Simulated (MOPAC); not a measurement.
**CH5Si (SMILES [CH2][SiH3]): PM3**

What is the vertical ionisation energy of CH5Si at PM3? 

The results are computed with MOPAC 23.2.5.

10 further runs of the same task are left out: 10 set aside as unsound or not needed.

## 1. Starting point

CH5Si: 7 atoms, total charge 0, spin state doublet. SMILES: `[CH2][SiH3]`. The shape was relaxed beforehand at PM3.

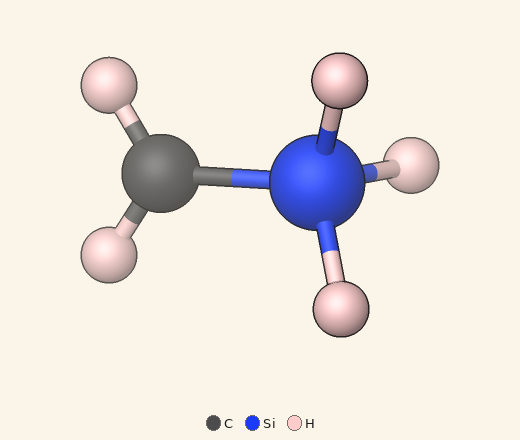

Viewed from a chosen angle; carbon dark grey, silicon blue, hydrogen pink.

## 2. Vibrational wavenumbers at PM3

The input, calc.mop:

```
PM3 FORCE THERMO(200,600,200) DOUBLET THREADS=1 AUX(PRECISION=6)
CH5Si, PM3
[CH2][SiH3]
C     -0.168065 +1    -1.053110 +1     0.040161 +1
Si     0.134186 +1     0.699810 +1    -0.017122 +1
H     -1.126721 +1    -1.483558 +1     0.296340 +1
H      0.583614 +1    -1.795131 +1    -0.192806 +1
H     -0.190087 +1     1.199671 +1    -1.390588 +1
H     -0.728888 +1     1.433118 +1     0.957055 +1
H      1.566696 +1     1.016145 +1     0.264432 +1
```

Command:

```console
$ mopac calc.mop
```

calc.out:

```text
MOPAC v23.2.5
PM3 CALCULATION RESULTS
[...]
           Empirical Formula: C H5 Si  =     7 atoms
      MOLECULAR POINT GROUP   :   Cs
[...]
 DIPOLE           X         Y         Z       TOTAL
 POINT-CHG.     0.485     0.002    -0.029     0.486
 HYBRID        -0.578     0.001    -0.030     0.578
 SUM           -0.093     0.003    -0.058     0.109
          GRADIENT NORM =   0.01057
[...]
          ZERO POINT ENERGY      27.702 KCAL/MOL
[...]
 FREQUENCY           134.34         C 1 -- H 3         +32.1% (210.0%)      0.0%
[...]
 FREQUENCY           492.75         Si2 -- H 5         +44.4% ( 89.4%)     11.4%
[...]
 FREQUENCY          1921.86         Si2 -- H 7         +49.9% ( 71.4%)     98.8%
[...]
 FREQUENCY          1941.51         Si2 -- H 6         +33.6% ( 57.0%)     98.1%
[...]
 FREQUENCY          3184.81         C 1 -- H 3         +49.5% ( 72.1%)     97.2%
[...]
 FREQUENCY          3194.85         C 1 -- H 3         +49.8% ( 69.7%)     96.8%
[...]
   TEMP. (K)   PARTITION FUNCTION   H.O.F.    ENTHALPY  HEAT CAPACITY ENTROPY
                                   KCAL/MOL   CAL/MOLE    CAL/K/MOL  CAL/K/MOL
 298.00  VIB.     0.2889D+01                  1013.0434     8.5787     5.5080
         ROT.     0.8534D+04                   888.2803     2.9808    20.9686
         INT.     0.2466D+05                  1901.3237    11.5595    26.4766
         TRA.     0.2932D+27                  1480.4672     4.9680    37.3446
         TOT.                       29.818    3381.7909    16.5275    63.8212
 200.00  VIB.     0.1740D+01                   362.3413     4.6567     2.9125
         ROT.     0.4692D+04                   596.1613     2.9808    19.7799
[...]
           FORCE CONSTANT IN CARTESIAN COORDINATES (Millidynes/A)
    ATOM   CHEMICAL       X               Y               Z
   NUMBER   SYMBOL  FORCE CONSTANT  FORCE CONSTANT  FORCE CONSTANT
      1       C        6.113042        8.005177        1.001252
      2      Si        3.968780        3.576695        3.221513
      3       H        2.100954        4.132328        0.121179
      4       H        2.101116        4.131227        0.122119
      5       H        0.448416        0.243912        1.938152
      6       H        0.518472        1.490081        0.637598
      7       H        0.518433        1.514478        0.613239
[...]
 * JOB ENDED NORMALLY *
[...]
```

Run time: 0.1 s. Hardware: 1 thread of Arm Neoverse N1, shared host.

## 3. The singlet cation: the energy at PM3

The input, mol.mop:

```
charge=1 disp 1scf singlet pm3 aux(precision=9) threads=1
CH5Si

C     -0.168065 1    -1.053110 1     0.040161 1
Si     0.134186 1     0.699810 1    -0.017122 1
H     -1.126721 1    -1.483558 1     0.296340 1
H      0.583614 1    -1.795131 1    -0.192806 1
H     -0.190087 1     1.199671 1    -1.390588 1
H     -0.728888 1     1.433118 1     0.957055 1
H      1.566696 1     1.016145 1     0.264432 1
```

Command:

```console
$ mopac mol.mop
```

mol.out:

```text
MOPAC v23.2.5
PM3 CALCULATION RESULTS
[...]
           Empirical Formula: C H5 Si  =     7 atoms
      MOLECULAR POINT GROUP   :   Cs
[...]
     SCF FIELD WAS ACHIEVED
[...]
                              SUM =        239.02615 KCAL/MOL = FINAL HEAT OF FORMATION
          TOTAL ENERGY            =       -257.42709 EV
          ELECTRONIC ENERGY       =       -645.73532 EV
          CORE-CORE REPULSION     =        388.30823 EV
          COSMO AREA              =         94.92 SQUARE ANGSTROMS
          COSMO VOLUME            =         81.16 CUBIC ANGSTROMS
          IONIZATION POTENTIAL    =         16.278855 EV
          HOMO LUMO ENERGIES (EV) =        -16.279 -8.514
          NO. OF FILLED LEVELS    =          6
          MOLECULAR WEIGHT        =         45.1360         POINT GROUP:  Cs
[...]
                             CARTESIAN COORDINATES
   1    C       -0.168065000    -1.053110000     0.040161000
   2   Si        0.134186000     0.699810000    -0.017122000
   3    H       -1.126721000    -1.483558000     0.296340000
   4    H        0.583614000    -1.795131000    -0.192806000
   5    H       -0.190087000     1.199671000    -1.390588000
   6    H       -0.728888000     1.433118000     0.957055000
   7    H        1.566696000     1.016145000     0.264432000
           Empirical Formula: C H5 Si  =     7 atoms
      MOLECULAR POINT GROUP   :   Cs
[...]
              NET ATOMIC CHARGES AND DIPOLE CONTRIBUTIONS
  ATOM NO.   TYPE          CHARGE      No. of ELECS.   s-Pop       p-Pop
    1          C           0.274507        3.7255     1.30698     2.41851
    2         Si           0.787131        3.2129     0.87245     2.34042
    3          H           0.073096        0.9269     0.92690
    4          H           0.073337        0.9267     0.92666
    5          H          -0.018505        1.0185     1.01850
    6          H          -0.093571        1.0936     1.09357
    7          H          -0.095996        1.0960     1.09600
 DIPOLE           X         Y         Z       TOTAL
 POINT-CHG.    -0.480    -1.900    -0.397     2.000
 HYBRID        -0.219    -1.142    -0.026     1.163
 SUM           -0.699    -3.042    -0.423     3.150
[...]
 * JOB ENDED NORMALLY *
[...]
```

Run time: 0.04 s. Hardware: 1 thread of Arm Neoverse N1, shared host.

## 4. Results

At PM3:

```
                                          quantity           value
                     run 2, PM3: heat of formation   29.8 kcal/mol
            run 2, PM3: lowest harmonic wavenumber        134 cm⁻¹
           run 2, PM3: highest harmonic wavenumber       3195 cm⁻¹
                     run 2, PM3: zero-point energy    115.9 kJ/mol
                      singlet cation: total energy     -9.46027 Eh
                       singlet cation: HOMO energy       -16.28 eV
                       singlet cation: LUMO energy        -8.51 eV
                     singlet cation: HOMO–LUMO gap         7.77 eV
                 singlet cation: heat of formation  239.0 kcal/mol
vertical ionisation energy (to the singlet cation)        9.072 eV
```

**Reading.** The vertical ionisation energy comes to 9.07 eV (875 kJ/mol). Only the singlet of the ionised species was computed; a triplet could lie lower. All 15 modes (run 2, PM3) are real, so the shape is a minimum at this level.
